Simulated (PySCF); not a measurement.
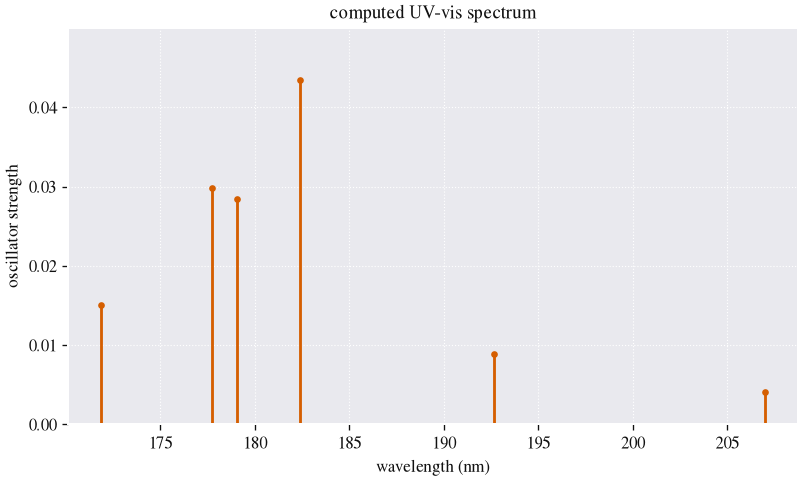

Computed absorption of C₃H₁₁GeNO₂, SMILES C[NH][GeH]([O]C)[O]C, singlet. Vertical TDDFT excitations, PBE0/def2-SVPD, PySCF, at a GFN2-xTB geometry (no frequency check), gas phase. The lowest 6 singlet states are shown.

Which of the computed transitions is the brightest, and what character does the calculation give it?

Answer. S3 at 6.80 eV (182 nm), f = 0.043, mainly HOMO → LUMO+3 (89 %).

Where is the lowest singlet, and is it bright?

Answer. S1 lies at 5.99 eV (207 nm) with f = 0.004, mainly HOMO → LUMO (92 %); it is dark or nearly so.

Does any vertical transition fall in the visible?

Answer. No singlet lies below 3.1 eV (beyond 400 nm), so at this level no vertical transition falls in the visible.

Note: states above the negative HOMO energy depend on the basis; the tight-binding geometry is rougher than a DFT one and adds to the error; one conformer of a flexible molecule; core orbitals are frozen in the response.

Time and hardware: the TDDFT PBE0/def2-SVPD run behind this (18 atoms in its input) needed 2.6 min (wall time) on one thread of Intel Xeon at 2.5 GHz, with a peak memory of 1 GiB. The host was shared with other jobs.
